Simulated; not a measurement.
# Amorphous (Al₀.₃₁Ga₀.₆₉)₂O₃: density of states

Amorphous (Al₀.₃₁Ga₀.₆₉)₂O₃. The cell has 80 atoms. It was melted and quenched with a machine-learned potential, then relaxed with the functional used here. Computed with PBE (a plane-wave cutoff of 420 eV and the Γ point alone). The curves show what each element contributes.

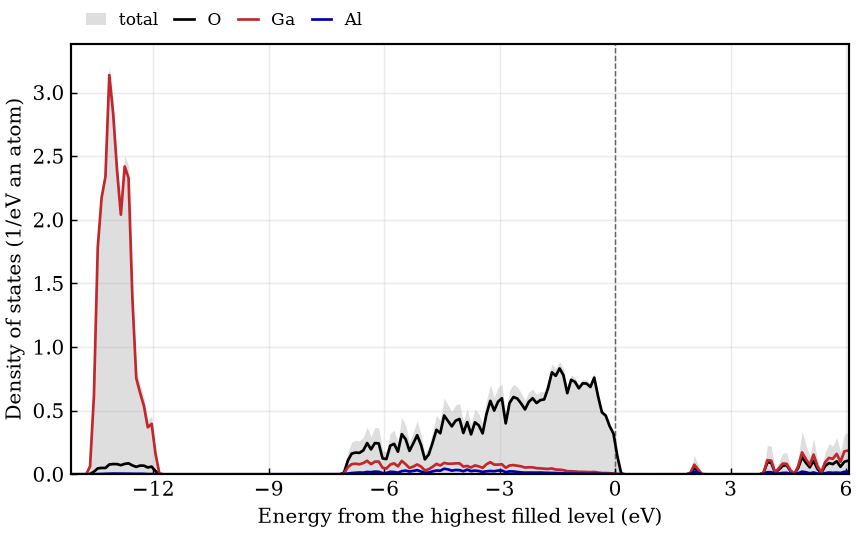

The gap between the highest filled and the lowest empty level is 2.1 eV. Only the Γ point was run; other k-points may narrow this a little. The uppermost 1.5 eV of filled states are almost all O p. From −13.6 to −11.9 eV lie the Ga d states, 10 electrons an atom; PBE puts them too high, by one to three eV. The lone peak at 2.1 eV is a single level: the Γ point catches only the bottom of that band, and more k-points would fill the empty stretch above it. PBE as a rule gives too small a gap. This cell is one sample of the disorder; single levels at the edges of the gap, and with them its width, differ from sample to sample.

Run time: 9.6 s on 4 threads of Intel Xeon 6975P-C (Granite Rapids), shared host (SCF and DOS, PBE, Al5Ga11O24, 80 atoms, k-mesh 1×1×1, cutoff 420 eV).
